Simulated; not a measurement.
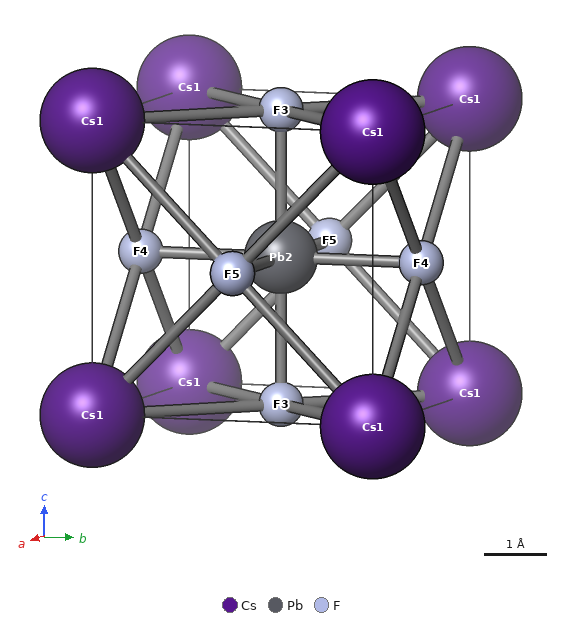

Figure 1. The input geometry (ball-and-stick view of the cell of the calculation, seen slightly off an axis; atoms are numbered from 1 in the order of the input). An atom can appear more than once, as a periodic image.

Run report: CsPbF$_{3}$, single-point calculation

System: CsPbF$_{3}$ (5 atoms in the cell).
Method: DFT, r2SCAN, plane waves, PAW, no spin polarisation.

The structure was built on a prototype by a generator; it need not be a known phase. The geometry comes from this level: r2SCAN. It belongs to a series of runs on one base structure; here: volume -3%. Figures and captions count atoms from 1; the log counts them from 0 in places.

## Input
```yaml
crystal:
  lattice:
    - [4.7854646141, 0.0, 0.0]
    - [0.0, 4.7854646141, 0.0]
    - [0.0, 0.0, 4.7854646141]
  atoms:
    - { symbol: Cs, position: [0.0, 0.0, 0.0] }
    - { symbol: Pb, position: [0.5, 0.5, 0.5] }
    - { symbol: F, position: [0.5, 0.5, 0.0] }
    - { symbol: F, position: [0.5, 0.0, 0.5] }
    - { symbol: F, position: [0.0, 0.5, 0.5] }
kpoints:
  mp_grid: { grid: [4, 4, 4] }
hamiltonian:
  xc: r2scan
scf:
  occupations: { method: fixed }
  n_extra_bands: 5
output:
  forces: true
  stress: true
  eigenvalues: true
```

Command:
```bash
dft run input.yaml --threads 2 --pin off --max-ram 3686MiB --backend cpu --events-out ev --progress --plain --runs-dir out
```

## Log
```
scf.n_extra_bands = 5 over 22 filled bands (N_el = 44.0): the run solves 27 bands
Engine: dft, aarch64-unknown-linux-gnu
Pseudopotentials: kind: paw
Pseudopotential: Cs, paw, valence charge 9, recommended cutoff 500 eV (meta_gga), Cs.paw
Pseudopotential: Pb, paw, valence charge 14, recommended cutoff 500 eV (meta_gga), Pb.paw
Pseudopotential: F, paw, valence charge 7, recommended cutoff 500 eV (meta_gga), F.paw
Functional definition: r2SCAN
  parameter k0 = 0.174
  parameter k1 = 0.065
  parameter a1 = 4.9479
  exchange = r2scan_x(k0 = k0, k1 = k1, a1 = a1)
  correlation = r2scan_c
Crystal: 5 atoms, lattice volume = 109.590 Å³
Basis set: ecut = 500 eV, 2801 PW (Γ), exchange–correlation on 144×144×144 points (64 copies of the dense FFT grid, shifted against one another)
Bands: 27, of which v1, the nominal top of the filled ones, is band 22 counted from 1 (21 counted from 0)
Symmetry: 48 space group operations
Space group: Pm-3m (ITA 221), of the structure as read, at distance tolerance 4.8e-5 Å
k-points: 10 of 64
Non-local potential: Cs, projectors of the file, l = 0: 3, l = 1: 2, l = 2: 2, l = 3: 2
Non-local potential: Pb, projectors of the file, l = 0: 2, l = 1: 2, l = 2: 2, l = 3: 2
Non-local potential: F, projectors of the file, l = 0: 2, l = 1: 2, l = 2: 1
PAW form: soft (Blöchl's): semilocal exchange-correlation on the pseudo side does not see the compensation charge
PAW frozen core: Cs, regenerated for the run's functional (the file was generated under x = pbe(κ = 0.804, μ = 0.2195149727645171), c = pbe(β = 0.06672455060314922))
PAW frozen core: Pb, regenerated for the run's functional (the file was generated under x = pbe(κ = 0.804, μ = 0.2195149727645171), c = pbe(β = 0.06672455060314922))
PAW frozen core: F, regenerated for the run's functional (the file was generated under x = pbe(κ = 0.804, μ = 0.2195149727645171), c = pbe(β = 0.06672455060314922))
PAW one-centre angular grid: Cs, 302 points (default); XC on 160 Gauss nodes
PAW one-centre angular grid: Pb, 590 points (default); XC on 160 Gauss nodes
PAW one-centre angular grid: F, 302 points (default); XC on 160 Gauss nodes
Initial density: superposition of atomic densities (neutral atoms: chi_scale 0, normalization atom), corrected by the library's trained network
Initial wavefunctions: pseudopotential atomic-orbital guess
Functional: x = r2scan, c = r2scan; τ floored in thin density (d = 2e-4 eV/Å³)
SCF iter   1: F=—  HF=-20040.741254 eV  |F-HF|=—  |Δ(HF+E_count)|=         —  Δρ=8.45e-3  dr2=7.55e-2  dr2_τ=8.41e-2  ethr=1.77e-3  ⟨swp⟩=4.7  Hψ=1030  notcnv=0  defer=26
preconditioner: auto → Resta (q_TF=auto, 2.343 Å⁻¹)  ε∞=2.9  [insulator: Δε(μ)=3.184 eV  Ē_g=16.880 eV  n_scr=26 (ndim 8)  ℏωp=23.5 eV  f_vac=0.065  ε∞_Penn≈2.9]
SCF iter   2: F=—  HF=-20040.809419 eV  |F-HF|=—  |Δ(HF+E_count)|=   6.82e-2  Δρ=3.68e-3  dr2=7.21e-3  dr2_τ=1.53e-3  ethr=1.72e-4  ⟨swp⟩=2.7  Hψ=611  notcnv=0  defer=27
SCF iter   3: F=—  HF=-20040.808175 eV  |F-HF|=—  |Δ(HF+E_count)|=   1.24e-3  Δρ=1.36e-3  dr2=1.65e-3  dr2_τ=1.77e-4  ethr=1.64e-5  ⟨swp⟩=2.4  Hψ=406  notcnv=0  defer=29
SCF iter   4: F=—  HF=-20040.807731 eV  |F-HF|=—  |Δ(HF+E_count)|=   4.45e-4  Δρ=3.64e-4  dr2=6.45e-5  dr2_τ=1.32e-5  ethr=3.74e-6  ⟨swp⟩=2.4  Hψ=439  notcnv=0  defer=29
SCF iter   5: F=—  HF=-20040.807748 eV  |F-HF|=—  |Δ(HF+E_count)|=   1.69e-5  Δρ=5.89e-5  dr2=3.35e-6  dr2_τ=3.06e-7  ethr=1.47e-7  ⟨swp⟩=2.0  Hψ=480  notcnv=0  defer=29
SCF iter   6: F=—  HF=-20040.807750 eV  |F-HF|=—  |Δ(HF+E_count)|=   2.31e-6  Δρ=1.37e-5  dr2=1.93e-7  dr2_τ=1.22e-8  ethr=7.61e-9  ⟨swp⟩=2.0  Hψ=477  notcnv=0  defer=29
SCF iter   7: F=-20040.807750 eV  HF=-20040.807750 eV  |F-HF|=1.12e-9  |Δ(HF+E_count)|=   6.63e-8  Δρ=2.18e-6  dr2=5.20e-9  dr2_τ=2.24e-10  ethr=2.27e-10  ⟨swp⟩=11.7  Hψ=1541  notcnv=0
SCF 1 converged in 7 iterations: F = -20040.807750 eV  dr2 = 5.20e-9
  greatest PAW one-centre occupation: 0.985 electrons in one spin orbital (limit 2), on the Pb atom at site 1 (counted from 0), in its partial waves of l = 2
SCF converged after 7 iterations
Free energy (F): -20040.807750 eV
Harris-Foulkes:  -20040.807750 eV  (|F-HF|=1.12e-9)
Internal energy: -20040.807750 eV  (E = F + TS)
E sigma→0 (E₀):  -20040.807750 eV
Fermi energy:    5.715134 eV
--- Per-component energies (eV) ---
  E_band       = -243.878541
  E_kinetic    = 1054.139795
  E_local      = -3586.404304  (includes V_loc(G=0)·N_el)
  E_nonlocal   = 598.746921
  E_hartree    = 1422.505261
  E_xc         = -611.852289
  E_vxc        = -635.935466  (∫ρ·V_xc dr)
  E_paw        = -16131.046755  (= ΣΔE_a)
  E_vpaw       = -562.804918  (= ΣTr[D̂ρ^β])
  E_aug_tail   = 0.003068  (compensation charges beyond the density's cutoff)
  E_vtau       = 43.362948  (kinetic-family band-sum trace: ∫τ·v_τ [+ j·A + Jᵃ·Aᵃ] dr)
  E_ewald      = -2787.820655
  E_core_change = 0.921207  (= ΣΔE_core)
  E_smearing   = -0.000000  (= −TS)
  E_closure    = -0.000000  (closes the sum)
  Σ components = -20040.807750   (vs F -20040.807750, Δ=0.00e0)
--- Forces (eV/Å), atoms counted from 1 ---
  atom   1  Cs    -0.00000000    -0.00000000     0.00000000
  atom   2  Pb     0.00000000    -0.00000000     0.00000000
  atom   3  F      0.00000000     0.00000000     0.00000000
  atom   4  F     -0.00000000    -0.00000000    -0.00000000
  atom   5  F      0.00000000     0.00000000     0.00000000
  max |Σ_I F_I| component: 6.86e-29 eV/Å
--- Stress (GPa, compression-positive) ---
        1.501262       0.000000       0.000000
       -0.000000       1.501262       0.000000
        0.000000       0.000000       1.501262
  P = ⅓ Tr σ = 1.5013 GPa (15.013 kbar)
--- Band table (eV; the first three rows and the last of 10) ---
  k-point 0: bands = ["-18.4775", "-18.3070", "-18.3070", "-16.1690", "-10.9016", "-10.9016", "-10.9016", "-10.6216", "-10.6216", "-2.7055", "-2.7055", "-2.7055", "-0.1454", "0.0394", "0.0394", "0.0394", "1.5601", "1.5601", "1.5601", "1.7047", "1.7047", "1.7047", "10.5725", "10.5725", "10.6736", "12.5292", "12.5292"]
  k-point 1: bands = ["-18.4411", "-18.3066", "-18.2951", "-16.1758", "-10.9068", "-10.9068", "-10.9015", "-10.7523", "-10.6216", "-2.7883", "-2.6516", "-2.6516", "-1.3102", "0.0313", "0.0313", "1.1530", "1.5129", "1.5390", "1.5390", "1.6627", "1.6627", "2.3677", "10.0507", "10.8854", "11.6445", "11.7541", "11.7541"]
  k-point 2: bands = ["-18.4056", "-18.3060", "-18.2812", "-16.1826", "-10.9119", "-10.9119", "-10.9014", "-10.8826", "-10.6215", "-2.8781", "-2.5951", "-2.5951", "-1.6940", "0.0164", "0.0164", "1.1587", "1.4667", "1.5296", "1.5296", "1.6142", "1.6142", "3.5563", "9.2205", "11.2385", "11.4277", "11.4277", "13.1842"]
  k-point 9: bands = ["-18.2700", "-18.2700", "-18.2700", "-16.1701", "-10.9920", "-10.9920", "-10.9225", "-10.9225", "-10.9225", "-3.6335", "-2.9055", "-2.9055", "-2.9055", "1.4802", "1.4802", "1.4802", "1.6279", "1.6279", "1.8593", "1.8593", "1.8593", "5.7151", "8.7552", "8.7552", "8.7552", "14.3390", "14.3390"]
```

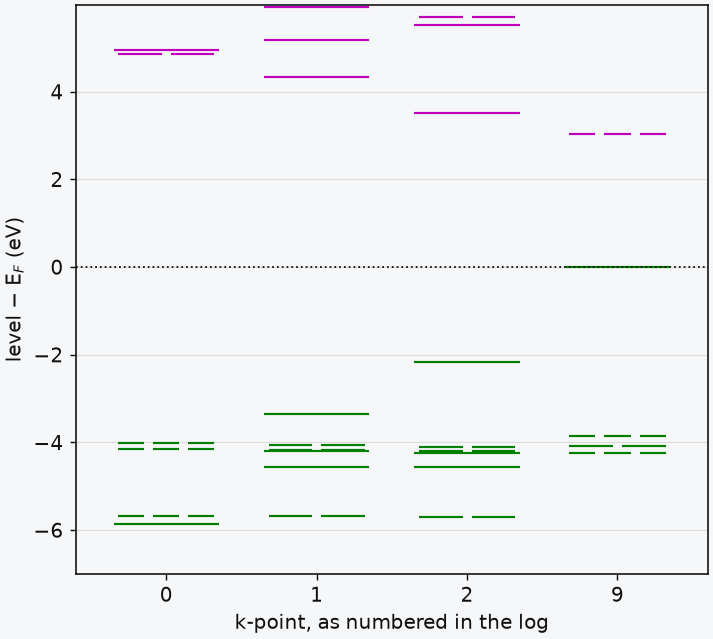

Figure 2. Kohn–Sham levels near the Fermi level (dotted) at the few k-points that the log prints; levels within 0.02 eV of each other stand side by side. Among these points the highest filled and lowest empty levels are 3.04 eV apart, which is the gap on the mesh.

## Key numbers

- outcome: converged
- space group (tolerance 0.01 Å): Pm-3m (221)
- electrons treated: 44
- free energy: −20040.8077 eV
- Fermi energy: 5.715 eV
- gap on the k-point mesh: 3.04 eV
- pressure: 1.50 GPa
- largest force (length of the vector): under 0.001 eV/Å
- hardware: 2 threads of Arm Neoverse V2, 24 GiB of memory available, shared host
- wall time: 2.7 s (CPU time 5.2 s)
- peak memory: 0.56 GiB

## Notes

Spin–orbit coupling is left out, which matters for Pb.
